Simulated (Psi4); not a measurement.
## Field calculation, with input and output: NbH₄

NbH₄, multiplicity 2, computed with PW86PBE/def2-SVPD, UKS, core potentials def2, in an applied electric field (Psi4 1.11).

The geometry comes from this level: GFN2-xTB.

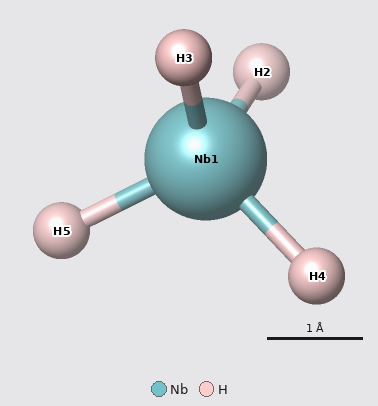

Figure 1. The structure (ball-and-stick view, seen at a tilt; atoms are numbered from 1 in the order of the input). Sticks mark near contacts. Bond lengths as drawn: H–Nb 1.75 Å.

### Input file (calc.dat)
```
memory 1600 MB

molecule {
  0 2
  Nb
  H 1 1.746662
  H 1 1.746615 2 109.46717
  H 1 1.746656 3 109.46921 2 119.99604
  H 1 1.746606 3 109.47263 2 -120.00087
  symmetry c1
  no_reorient
  no_com
}

set {
  basis                     def2-SVPD
  reference                 uks
  perturb_h                 true
  perturb_with              dipole
  perturb_dipole            [0.0, 0.005, 0.0]
  print                     2
  orbital_optimizer_package ooo
}

result, w = energy('pw86pbe', return_wfn=True)
print_variables()
```

Hardware: 1 thread of AMD EPYC (Zen 3), 16 GiB of memory available, shared host.

Launched with:
```bash
psi4 -i calc.dat -o calc.out -n 1
```

### What the program printed
```
Psi4 1.11 release

   => Loading Basis Set <=

    Name: DEF2-SVPD
    Role: ORBITAL
    Keyword: BASIS

    !!!  WARNING: ECP capability is in beta. Please check occupations closely.  !!!

         ---------------------------------------------------------
                                   SCF
                              UKS Reference
                        1 Threads,   1525 MiB Core
         ---------------------------------------------------------

  ==> Geometry <==

    Molecular point group: c1
    Full point group: C1

    Geometry (in Angstrom), charge = 0, multiplicity = 2:

       Center              X                  Y                   Z               Mass
    ------------   -----------------  -----------------  -----------------  -----------------
         NB           0.000001458942    -0.000001552289    -0.000001041915    92.906373000000
         H            0.000001458942    -0.000001552289     1.746660958085     1.007825032230
         H            0.000001458942     1.646764017852    -0.582089622134     1.007825032230
         H           -1.426211791633    -0.823257992597    -0.582213872168     1.007825032230
         H            1.426074381127    -0.823361375177    -0.582261414859     1.007825032230

  Running in c1 symmetry.

  Rotational constants: A =      2.05611  B =      2.05610  C =      2.05601 [cm^-1]
  Rotational constants: A =  61640.48222  B =  61640.32941  C =  61637.69949 [MHz]
  Nuclear repulsion =   16.867601091040505

  Charge       = 0
  Multiplicity = 2
  Electrons    = 17
  Nalpha       = 9
  Nbeta        = 8

  ==> Algorithm <==

  SCF Algorithm Type is DF.
  DIIS enabled.
  MOM disabled.
  Fractional occupation disabled.
  Guess Type is SAD.
  Energy threshold   = 1.00e-06
  Density threshold  = 1.00e-06
  Integral threshold = 1.00e-12

  ==> Primary Basis <==

  -AO BASIS SET INFORMATION:
    Name                   = DEF2-SVPD
    Blend                  = DEF2-SVPD
    Total number of shells = 28
    Number of primitives   = 44
    Number of AO           = 71
    Number of SO           = 66
    Maximum AM             = 3
    Spherical Harmonics    = TRUE

  -Contraction Scheme:
    Atom   Type   All Primitives // Shells:
   ------ ------ --------------------------
       1    NB     7s 7p 5d 1f // 5s 4p 2d 1f
       2     H     4s 2p // 2s 2p
       3     H     4s 2p // 2s 2p
       4     H     4s 2p // 2s 2p
       5     H     4s 2p // 2s 2p

  -CORE POTENTIAL INFORMATION:
    Total number of shells   = 4
    Number of terms          = 14
    Number of core electrons = 28
    Maximum AM               = 3

  -Contraction Scheme:
    Atom   Type  #elec    All terms // Shells:
   ------ ------ ----- --------------------------
       1    NB     28   4s 4p 4d 2f // 1s 1p 1d 1f
       2     H      0
       3     H      0
       4     H      0
       5     H      0

  ==> DFT Potential <==

   => LibXC <=

    Version 7.1.2

   => Composite Functional: PW86PBE <=

    PW86PBE GGA Exchange-Correlation Functional

    Deriv               =              1
    GGA                 =           TRUE
    Meta                =          FALSE

    Exchange Hybrid     =          FALSE
    MP2 Hybrid          =          FALSE

   => Exchange Functionals <=

    1.0000    XC_GGA_X_PW86

   => Correlation Functionals <=

    1.0000     XC_GGA_C_PBE

   => LibXC Density Thresholds  <==

    XC_GGA_C_PBE:  1.00E-12
    XC_GGA_X_PW86:  1.00E-15

   => XC_GGA_X_PW86 Functional <=

    GGA   =           TRUE
    Meta  =          FALSE
    LRC   =          FALSE
    Alpha =   1.000000E+00
    Omega =   0.000000E+00

   => XC_GGA_C_PBE Functional <=

    Perdew, Burke & Ernzerhof
    GGA   =           TRUE
    Meta  =          FALSE
    LRC   =          FALSE
    Alpha =   1.000000E+00
    Omega =   0.000000E+00

   => Molecular Quadrature <=

    Radial Scheme          =       TREUTLER
    Pruning Scheme         =           NONE
    Nuclear Scheme         =       TREUTLER

    Blocking Scheme        =         OCTREE
    BS radius alpha        =              1
    Pruning alpha          =              1
    Radial Points          =             75
    Spherical Points       =            302
    Total Points           =         110084
    Total Blocks           =            873
    Max Points             =            256
    Max Functions          =             66
    Weights Tolerance      =       1.00E-15

   => Loading Basis Set <=

    Name: (DEF2-SVPD AUX)
    Role: JKFIT
    Keyword: DF_BASIS_SCF

  ==> Integral Setup <==

  DFHelper Memory: AOs need 0.013 GiB; user supplied 0.912 GiB.
  SCF_SUBTYPE=INCORE selected. In-core MEM_DF algorithm will be used.
  Using in-core AOs.

  ==> MemDFJK: Density-Fitted J/K Matrices <==

    J tasked:                   Yes
    K tasked:                    No
    wK tasked:                   No
    Memory [MiB]:               933
    Algorithm:                 Core
    Schwarz Cutoff:           1E-12
    Mask sparsity (%):       0.0000
    Fitting Condition:        1E-10

   => Auxiliary Basis Set <=

  -AO BASIS SET INFORMATION:
    Name                   = (DEF2-SVPD AUX)
    Blend                  = DEF2-UNIVERSAL-JKFIT
    Total number of shells = 73
    Number of primitives   = 87
    Number of AO           = 464
    Number of SO           = 327
    Maximum AM             = 6
    Spherical Harmonics    = TRUE

  -Contraction Scheme:
    Atom   Type   All Primitives // Shells:
   ------ ------ --------------------------
       1    NB     13s 12p 10d 9f 6g 3h 2i // 11s 10p 9d 8f 6g 3h 2i
       2     H     4s 2p 2d // 2s 2p 2d
       3     H     4s 2p 2d // 2s 2p 2d
       4     H     4s 2p 2d // 2s 2p 2d
       5     H     4s 2p 2d // 2s 2p 2d

  Cached 100.0% of DFT collocation blocks in 0.206 [GiB].

  Perturbing V by 0.005000 mu(y).
  Minimum eigenvalue in the overlap matrix is 1.4742487108E-03.
  Reciprocal condition number of the overlap matrix is 2.7056399960E-04.
    Using symmetric orthogonalization.

  ==> Pre-Iterations <==

  SCF Guess: Superposition of Atomic Densities via on-the-fly atomic UHF (no occupation information).

   -------------------------
    Irrep   Nso     Nmo
   -------------------------
     A         66      66
   -------------------------
    Total      66      66
   -------------------------

  ==> Iterations <==

                           Total Energy        Delta E     RMS |[F,P]|

   @DF-UKS iter SAD:   -58.95948472399028   -5.89595e+01   0.00000e+00
   @DF-UKS iter   1:   -59.17226413026656   -5.91723e+01   6.27960e-03 ADIIS+DIIS
   @DF-UKS iter   2:   -59.17226413026656    0.00000e+00   1.65181e-02 EDIIS+DIIS
   @DF-UKS iter   3:   -59.30037894838964   -1.28115e-01   1.14460e-03 EDIIS+DIIS
   @DF-UKS iter   4:   -59.30071750401724   -3.38556e-04   1.13223e-03 EDIIS+DIIS
   @DF-UKS iter   5:   -59.30443757455559   -3.72007e-03   4.65827e-04 ADIIS+DIIS
   @DF-UKS iter   6:   -59.30510034945837   -6.62775e-04   1.43952e-04 ADIIS+DIIS
   @DF-UKS iter   7:   -59.30515030516382   -4.99557e-05   9.77820e-05 DIIS
   @DF-UKS iter   8:   -59.30516850703100   -1.82019e-05   6.31036e-05 DIIS
   @DF-UKS iter   9:   -59.30517594024422   -7.43321e-06   3.62254e-05 DIIS
   @DF-UKS iter  10:   -59.30517747391881   -1.53367e-06   2.96575e-05 DIIS
   @DF-UKS iter  11:   -59.30517849478433   -1.02087e-06   2.34389e-05 DIIS
   @DF-UKS iter  12:   -59.30517916716755   -6.72383e-07   1.82256e-05 DIIS
   @DF-UKS iter  13:   -59.30517964431219   -4.77145e-07   1.33520e-05 DIIS
   @DF-UKS iter  14:   -59.30517998999218   -3.45680e-07   8.12691e-06 DIIS
   @DF-UKS iter  15:   -59.30518017799001   -1.87998e-07   2.41440e-06 DIIS
   @DF-UKS iter  16:   -59.30518019573821   -1.77482e-08   3.11295e-07 Converged
  Energy and wave function converged.

  ==> Post-Iterations <==

   Electrons on quadrature grid:
      Nalpha   =    9.0000010000 ; deviation = 1.000e-06
      Nbeta    =    8.0000011033 ; deviation = 1.103e-06
      Ntotal   =   17.0000021033 ; deviation = 2.103e-06

   @Spin Contamination Metric:   4.988369243E-03
   @S^2 Expected:                7.500000000E-01
   @S^2 Observed:                7.549883692E-01
   @S   Expected:                5.000000000E-01
   @S   Observed:                5.000000000E-01

    Orbital Energies [Eh]
    ---------------------

    Alpha Occupied:

       1A     -2.262941     2A     -1.368290     3A     -1.357088
       4A     -1.355963     5A     -0.309242     6A     -0.288122
       7A     -0.283053     8A     -0.278875     9A     -0.173195

    Alpha Virtual:

      10A     -0.167215    11A     -0.104622    12A     -0.103176
      13A     -0.098433    14A      0.026926    15A      0.054176
      16A      0.057523    17A      0.067868    18A      0.104633
      19A      0.114034    20A      0.116133    21A      0.121799
      22A      0.159310    23A      0.161050    24A      0.207404
      25A      0.208573    26A      0.213731    27A      0.232739
      28A      0.234377    29A      0.235668    30A      0.316905
      31A      0.318580    32A      0.321036    33A      0.326780
      34A      0.354126    35A      0.356185    36A      0.359144
      37A      0.455657    38A      0.457635    39A      0.517726
      40A      0.520072    41A      0.520692    42A      0.750064
      43A      0.912889    44A      0.919363    45A      0.919440
      46A      1.012186    47A      1.024194    48A      1.025895
      49A      1.141870    50A      1.142420    51A      1.144046
      52A      1.153187    53A      1.302100    54A      1.570812
      55A      1.570983    56A      1.665399    57A      1.666691
      58A      1.668187    59A      1.734664    60A      1.735999
      61A      1.739013    62A      1.943438    63A      1.947464
      64A      1.948675    65A      2.272195    66A     36.481015

    Beta Occupied:

       1A     -2.242747     2A     -1.361146     3A     -1.326678
       4A     -1.325467     5A     -0.305045     6A     -0.283324
       7A     -0.278105     8A     -0.276967

    Beta Virtual:

       9A     -0.152355    10A     -0.116421    11A     -0.094160
      12A     -0.093611    13A     -0.092138    14A      0.029220
      15A      0.057350    16A      0.059650    17A      0.069788
      18A      0.108992    19A      0.116999    20A      0.121832
      21A      0.127050    22A      0.163898    23A      0.174573
      24A      0.207367    25A      0.211301    26A      0.214363
      27A      0.236705    28A      0.241395    29A      0.242923
      30A      0.319357    31A      0.322114    32A      0.324661
      33A      0.329804    34A      0.356888    35A      0.359159
      36A      0.359696    37A      0.461990    38A      0.473425
      39A      0.521244    40A      0.537332    41A      0.539748
      42A      0.752207    43A      0.916974    44A      0.920703
      45A      0.924980    46A      1.034370    47A      1.036172
      48A      1.045899    49A      1.155584    50A      1.159181
      51A      1.173118    52A      1.173221    53A      1.313809
      54A      1.567476    55A      1.572003    56A      1.663404
      57A      1.668281    58A      1.670191    59A      1.736111
      60A      1.738526    61A      1.741885    62A      1.946986
      63A      1.950152    64A      1.952174    65A      2.276322
      66A     36.489171

    Final Occupation by Irrep:
              A
    DOCC [     8 ]
    SOCC [     1 ]
    NA   [     9 ]
    NB   [     8 ]

  @DF-UKS Final Energy:   -59.30518019573817

   => Energetics <=

    Nuclear Repulsion Energy =             16.8676010910405054
    One-Electron Energy =                -131.3857009580131034
    Two-Electron Energy =                  63.4969158140560097
    DFT Exchange-Correlation Energy =      -8.2839961428215929
    Empirical Dispersion Energy =           0.0000000000000000
    VV10 Nonlocal Energy =                  0.0000000000000000
    Total Energy =                        -59.3051801957381741

  UHF NO Occupations:
  HONO-2 :    7  A 1.9994192
  HONO-1 :    8  A 1.9990796
  HONO-0 :    9  A 1.0000000
  LUNO+0 :   10  A 0.0009204
  LUNO+1 :   11  A 0.0005808
  LUNO+2 :   12  A 0.0005425
  LUNO+3 :   13  A 0.0003220

Computation Completed

Properties will be evaluated at   0.000000,   0.000000,   0.000000 [a0]

Properties computed using the SCF density matrix

 Multipole Moments:

 ------------------------------------------------------------------------------------
     Multipole            Electronic (a.u.)      Nuclear  (a.u.)        Total (a.u.)
 ------------------------------------------------------------------------------------

 L = 1.  Multiply by 2.5417464519 to convert [e a0] to [Debye]
 Dipole X            :          0.0002216           -0.0002183            0.0000033
 Dipole Y            :         -0.2666160            0.0002323           -0.2663837
 Dipole Z            :          0.0114871            0.0001559            0.0116430
 Magnitude           :                                                    0.2666380

 ------------------------------------------------------------------------------------

	total time  =          8 seconds =       0.13 minutes

  Variable Map:
  ----------------------------------------------------------------------------
  "CURRENT ENERGY"              =>     -59.305180195738
  "CURRENT REFERENCE ENERGY"    =>     -59.305180195738
  "DFT FUNCTIONAL TOTAL ENERGY" =>     -59.305180195738
  "DFT TOTAL ENERGY"            =>     -59.305180195738
  "DFT VV10 ENERGY"             =>       0.000000000000
  "DFT XC ENERGY"               =>      -8.283996142822
  "GRID ELECTRONS ALPHA"        =>       9.000000999989
  "GRID ELECTRONS BETA"         =>       8.000001103319
  "GRID ELECTRONS TOTAL"        =>      17.000002103309
  "NUCLEAR REPULSION ENERGY"    =>      16.867601091041
  "ONE-ELECTRON ENERGY"         =>    -131.385700958013
  "SCF ITERATION ENERGY"        =>     -59.305180195738
  "SCF ITERATIONS"              =>      16.000000000000
  "SCF TOTAL ENERGY"            =>     -59.305180195738
  "TWO-ELECTRON ENERGY"         =>      63.496915814056
  "XC GRID RADIAL POINTS"       =>      75.000000000000
  "XC GRID SPHERICAL POINTS"    =>     302.000000000000
  "XC GRID TOTAL POINTS"        =>  110084.000000000000

  Array Variable Map:
  ----------------------------------------------------------------------------
  "CURRENT DIPOLE"              =>       0.000003328320 ... 0.011643005825 1 by 3
  "SCF DIPOLE"                  =>       0.000003328320 ... 0.011643005825 1 by 3
  "SCF TOTAL ENERGIES"          =>     -59.305180195738 ... -59.305180195738 1 by 1

    Psi4 run time: 0:00:08.10
```

### Results in brief

| quantity | value |
| --- | --- |
| outcome | converged |
| total energy | −59.305180 hartree |
| basis functions | 66 |
| ⟨S²⟩ | 0.755 |
| dipole moment | 0.68 D |
| wall time | 9.3 s |
| peak memory | 0.4 GiB |

Settings chosen away from the usual ones: print set to 2; orbital_optimizer_package set to ooo.
